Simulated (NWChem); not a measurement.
**Energy and gradient calculation of C$_{2}$H$_{6}$FGeN**

C$_{2}$H$_{6}$FGeN, computed with HF/def2-SVP, RHF (NWChem 7.3.0).

The geometry comes from this level: PBE0-D4/def2-TZVP.

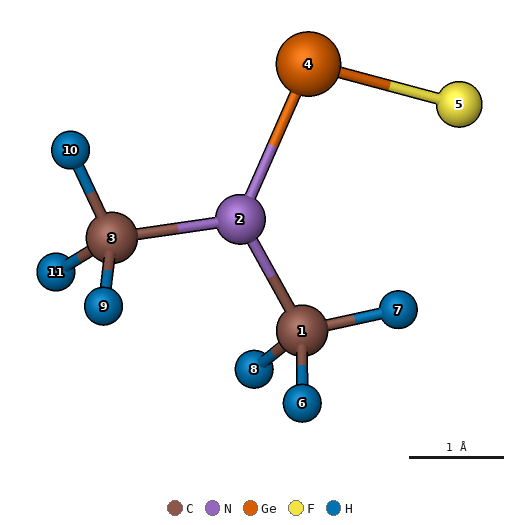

**Figure 1.** The structure (ball-and-stick view, seen at a tilt; atoms are numbered from 1 in the order of the input). Sticks mark near contacts. Bond lengths as drawn: C–H 1.09 to 1.10 Å, C–N 1.44 Å, F–Ge 1.77 Å and Ge–N 1.82 Å.

### The input
```
START c2h6fgen
memory 2200 mb

GEOMETRY units angstrom noautosym nocenter noautoz
C       -0.930600       0.657900      -0.224300
N        0.338100       0.056700       0.103800
C        0.352400      -1.381600       0.004600
Ge       1.856400       0.926200       0.609700
F        1.189100       2.566900       0.531500
H       -1.224300       0.414900      -1.253800
H       -0.868000       1.740600      -0.124900
H       -1.722100       0.288000       0.440300
H        0.115400      -1.715300      -1.013800
H        1.340200      -1.774000       0.265400
H       -0.380900      -1.837100       0.682300
END

BASIS spherical bse
* library def2-SVP
END

SCF
thresh 1e-08
maxiter 80
noprint "final vectors analysis"
END

TASK scf gradient
```

Launched with:
```bash
nwchem c2h6fgen.nw > c2h6fgen.out
```

### The program's output
```
Northwest Computational Chemistry Package (NWChem) 7.3.0
             --------------------------------------------------------

           Job information
           ---------------

    nwchem branch   = 7.3.0
    use scalapack   = T
    input           = c2h6fgen.nw
    prefix          = c2h6fgen.
    data base       = ./c2h6fgen.db
    status          = startup
    nproc           =        1

           Memory information
           ------------------

    heap     =     72089598 doubles =      550.0 Mbytes
    stack    =     72089595 doubles =      550.0 Mbytes
    global   =    144179200 doubles =     1100.0 Mbytes (distinct from heap & stack)
    total    =    288358393 doubles =     2200.0 Mbytes
    verify   = yes
    hardfail = no

           Directory information
           ---------------------

  0 permanent = .
  0 scratch   = .

                                NWChem Input Module
                                -------------------

 Scaling coordinates for geometry "geometry" by  1.889725989
 (inverse scale =  0.529177249)

                             Geometry "geometry" -> ""
                             -------------------------

 Output coordinates in angstroms (scale by  1.889725989 to convert to a.u.)

  No.       Tag          Charge          X              Y              Z
 ---- ---------------- ---------- -------------- -------------- --------------
    1 C                    6.0000    -0.93060000     0.65790000    -0.22430000
    2 N                    7.0000     0.33810000     0.05670000     0.10380000
    3 C                    6.0000     0.35240000    -1.38160000     0.00460000
    4 Ge                  32.0000     1.85640000     0.92620000     0.60970000
    5 F                    9.0000     1.18910000     2.56690000     0.53150000
    6 H                    1.0000    -1.22430000     0.41490000    -1.25380000
    7 H                    1.0000    -0.86800000     1.74060000    -0.12490000
    8 H                    1.0000    -1.72210000     0.28800000     0.44030000
    9 H                    1.0000     0.11540000    -1.71530000    -1.01380000
   10 H                    1.0000     1.34020000    -1.77400000     0.26540000
   11 H                    1.0000    -0.38090000    -1.83710000     0.68230000

      Atomic Mass
      -----------

      C                 12.000000
      N                 14.003070
      Ge                73.921900
      F                 18.998400
      H                  1.007825

 Effective nuclear repulsion energy (a.u.)     365.9627761770

            Nuclear Dipole moment (a.u.)
            ----------------------------
        X                 Y               Z
 ---------------- ---------------- ----------------
   125.2217477703    86.7616665055    42.8926225436

            XYZ format geometry
            -------------------
    11
 geometry
 C                    -0.93060000     0.65790000    -0.22430000
 N                     0.33810000     0.05670000     0.10380000
 C                     0.35240000    -1.38160000     0.00460000
 Ge                    1.85640000     0.92620000     0.60970000
 F                     1.18910000     2.56690000     0.53150000
 H                    -1.22430000     0.41490000    -1.25380000
 H                    -0.86800000     1.74060000    -0.12490000
 H                    -1.72210000     0.28800000     0.44030000
 H                     0.11540000    -1.71530000    -1.01380000
 H                     1.34020000    -1.77400000     0.26540000
 H                    -0.38090000    -1.83710000     0.68230000

 ==============================================================================
                                internuclear distances
 ------------------------------------------------------------------------------
       center one      |      center two      | atomic units |  angstroms
 ------------------------------------------------------------------------------
    2 N                |   1 C                |     2.72454  |     1.44177
    3 C                |   2 N                |     2.72458  |     1.44179
    4 Ge               |   2 N                |     3.44179  |     1.82132
    5 F                |   4 Ge               |     3.35036  |     1.77294
    6 H                |   1 C                |     2.07455  |     1.09781
    7 H                |   1 C                |     2.05801  |     1.08905
    8 H                |   1 C                |     2.07439  |     1.09772
    9 H                |   3 C                |     2.07411  |     1.09757
   10 H                |   3 C                |     2.06814  |     1.09441
   11 H                |   3 C                |     2.07396  |     1.09749
 ------------------------------------------------------------------------------
                         number of included internuclear distances:         10
 ==============================================================================

 ==============================================================================
                                 internuclear angles
 ------------------------------------------------------------------------------
        center 1       |       center 2       |       center 3       |  degrees
 ------------------------------------------------------------------------------
    2 N                |   1 C                |   6 H                |   110.89
    2 N                |   1 C                |   7 H                |   110.07
    2 N                |   1 C                |   8 H                |   110.87
    6 H                |   1 C                |   7 H                |   108.73
    6 H                |   1 C                |   8 H                |   107.47
    7 H                |   1 C                |   8 H                |   108.74
    1 C                |   2 N                |   3 C                |   114.15
    1 C                |   2 N                |   4 Ge               |   126.71
    3 C                |   2 N                |   4 Ge               |   119.15
    2 N                |   3 C                |   9 H                |   111.41
    2 N                |   3 C                |  10 H                |   110.50
    2 N                |   3 C                |  11 H                |   111.40
    9 H                |   3 C                |  10 H                |   107.88
    9 H                |   3 C                |  11 H                |   107.61
   10 H                |   3 C                |  11 H                |   107.89
    2 N                |   4 Ge               |   5 F                |    96.65
 ------------------------------------------------------------------------------
                            number of included internuclear angles:         16
 ==============================================================================

 Summary of "ao basis" -> "" (spherical)
 ------------------------------------------------------------------------------
       Tag                 Description            Shells   Functions and Types
 ---------------- ------------------------------  ------  ---------------------
 *                          def2-SVP                  on all atoms

                      Basis "ao basis" -> "ao basis" (spherical)
                      -----
  [basis functions not shown]

 Summary of "ao basis" -> "ao basis" (spherical)
 ------------------------------------------------------------------------------
       Tag                 Description            Shells   Functions and Types
 ---------------- ------------------------------  ------  ---------------------
 C                          def2-SVP                 6       14   3s2p1d
 N                          def2-SVP                 6       14   3s2p1d
 Ge                         def2-SVP                12       32   5s4p3d
 F                          def2-SVP                 6       14   3s2p1d
 H                          def2-SVP                 3        5   2s1p

                                 NWChem SCF Module
                                 -----------------

  ao basis        = "ao basis"
  functions       =   118
  atoms           =    11
  closed shells   =    33
  open shells     =     0
  charge          =   0.00
  wavefunction    = RHF
  input vectors   = atomic
  output vectors  = ./c2h6fgen.movecs
  use symmetry    = F
  symmetry adapt  = F

 Summary of "ao basis" -> "ao basis" (spherical)
 ------------------------------------------------------------------------------
       Tag                 Description            Shells   Functions and Types
 ---------------- ------------------------------  ------  ---------------------
 C                          def2-SVP                 6       14   3s2p1d
 N                          def2-SVP                 6       14   3s2p1d
 Ge                         def2-SVP                12       32   5s4p3d
 F                          def2-SVP                 6       14   3s2p1d
 H                          def2-SVP                 3        5   2s1p

 Forming initial guess at       0.1s

      Superposition of Atomic Density Guess
      -------------------------------------

 Sum of atomic energies:       -2306.82547843

      Non-variational initial energy
      ------------------------------

 Total energy =   -2309.015026
 1-e energy   =   -3940.474514
 2-e energy   =    1265.496712
 HOMO         =      -0.272494
 LUMO         =      -0.019182

 Starting SCF solution at       0.6s

 ----------------------------------------------
         Quadratically convergent ROHF

 Convergence threshold     :          1.000E-08
 Maximum no. of iterations :           80
 Final Fock-matrix accuracy:          1.000E-10
 ----------------------------------------------

              iter       energy          gnorm     gmax       time
             ----- ------------------- --------- --------- --------
                 1    -2307.9996196138  1.09D+00  2.74D-01      1.8
                 2    -2308.0674823294  3.73D-01  9.90D-02      4.2
                 3    -2308.0790824675  2.11D-02  6.08D-03      7.2
                 4    -2308.0791524340  2.94D-04  1.14D-04     12.1
                 5    -2308.0791524516  6.42D-08  1.56D-08     21.3
                 6    -2308.0791524516  9.52D-10  2.80D-10     25.9

       Final RHF  results
       ------------------

         Total SCF energy =  -2308.079152451607
      One-electron energy =  -3944.105498554485
      Two-electron energy =   1270.063569925871
 Nuclear repulsion energy =    365.962776177006

        Time for solution =     25.3s

             Final eigenvalues
             -----------------

              1
    1 -405.2170
    2  -52.1423
    3  -46.2433
    4  -46.2422
    5  -46.2412
    6  -26.2267
    7  -15.5599
    8  -11.2681
    9  -11.2552
   10   -7.2017
   11   -5.1795
   12   -5.1771
   13   -5.1728
   14   -1.6619
   15   -1.6532
   16   -1.6527
   17   -1.6478
   18   -1.6441
   19   -1.4788
   20   -1.1957
   21   -0.9548
   22   -0.8506
   23   -0.7074
   24   -0.6441
   25   -0.6323
   26   -0.6260
   27   -0.5967
   28   -0.5845
   29   -0.5494
   30   -0.5257
   31   -0.5165
   32   -0.3726
   33   -0.3675
   34    0.0594
   35    0.1422
   36    0.1783
   37    0.2169
   38    0.2440
   39    0.2509
   40    0.2553
   41    0.2929
   42    0.2978
   43    0.3253

 center of mass
 --------------
 x =   2.13646720 y =   1.46847760 z =   0.73084213

 moments of inertia (a.u.)
 ------------------
         583.375519643993        -169.300822149595        -141.673577996844
        -169.300822149595         513.296413025720         -86.184215595339
        -141.673577996844         -86.184215595339         978.929829343452

  Mulliken analysis of the total density
  --------------------------------------

    Atom       Charge   Shell Charges
 -----------   ------   -------------------------------------------------------
    1 C    6     5.82   1.99  0.85  0.15  2.01  0.77  0.05
    2 N    7     7.83   1.99  0.95  0.65  2.40  1.81  0.02
    3 C    6     5.81   1.99  0.85  0.15  2.01  0.76  0.05
    4 Ge  32    31.15   2.00  2.00  2.00  1.24  0.51  6.00  5.98  0.79  0.47  8.17  1.80  0.20
    5 F    9     9.57   1.99  1.11  0.86  3.32  2.29  0.00
    6 H    1     0.98   0.76  0.19  0.02
    7 H    1     0.94   0.75  0.16  0.03
    8 H    1     0.98   0.76  0.19  0.02
    9 H    1     0.97   0.76  0.19  0.02
   10 H    1     0.97   0.76  0.18  0.03
   11 H    1     0.97   0.76  0.19  0.02

       Multipole analysis of the density wrt the origin
       ------------------------------------------------

     L   x y z        total         open         nuclear
     -   - - -        -----         ----         -------
     0   0 0 0     -0.000000      0.000000     66.000000

     1   1 0 0     -0.186603      0.000000    125.221748
     1   0 1 0     -1.019197      0.000000     86.761667
     1   0 0 1     -0.127277      0.000000     42.892623

     2   2 0 0    -31.330888      0.000000    488.945108
     2   1 1 0     -1.766606      0.000000    255.832628
     2   1 0 1     -0.590978      0.000000    158.123035
     2   0 2 0    -36.372178      0.000000    405.577621
     2   0 1 1     -0.989166      0.000000    103.099715
     2   0 0 2    -29.987937      0.000000     64.852569

                              NWChem Gradients Module
                              -----------------------

  wavefunction    =   RHF

                         RHF ENERGY GRADIENTS

    atom               coordinates                        gradient
                 x          y          z           x          y          z
   1 C      -1.758579   1.243251  -0.423866    0.003173  -0.002955   0.000745
   2 N       0.638916   0.107147   0.196154   -0.009960  -0.003491  -0.003159
   3 C       0.665939  -2.610845   0.008693    0.000295   0.002753   0.000338
   4 Ge      3.508087   1.750264   1.152166    0.010293  -0.006128   0.002570
   5 F       2.247073   4.850738   1.004389   -0.003712   0.008714  -0.000471
   6 H      -2.313592   0.784047  -2.369338   -0.000119  -0.000872  -0.001394
   7 H      -1.640282   3.289257  -0.236027    0.001098   0.002331   0.000507
   8 H      -3.254297   0.544241   0.832046   -0.000783  -0.001060   0.000941
   9 H       0.218074  -3.241447  -1.915804   -0.000703   0.000108  -0.001669
  10 H       2.532611  -3.352374   0.501533    0.001885   0.000661   0.000594
  11 H      -0.719797  -3.471616   1.289360   -0.001467  -0.000061   0.000996

                 ----------------------------------------
                 |  Time  |  1-e(secs)   |  2-e(secs)   |
                 ----------------------------------------
                 |  CPU   |       0.01   |       6.45   |
                 ----------------------------------------
                 |  WALL  |       0.01   |       6.45   |
                 ----------------------------------------

 Task  times  cpu:       32.3s     wall:       32.3s
 Total times  cpu:       32.4s     wall:       32.4s
```

### Results in brief

- outcome: converged
- total energy: −2308.079152 hartree
- basis functions: 118
- largest force: 0.630 eV/Å
- dipole moment: 2.65 D
- hardware: 1 thread of Intel Xeon (Granite Rapids), 16 GiB of memory available, shared host
- wall time: 33 s
- peak memory: 0.1 GiB
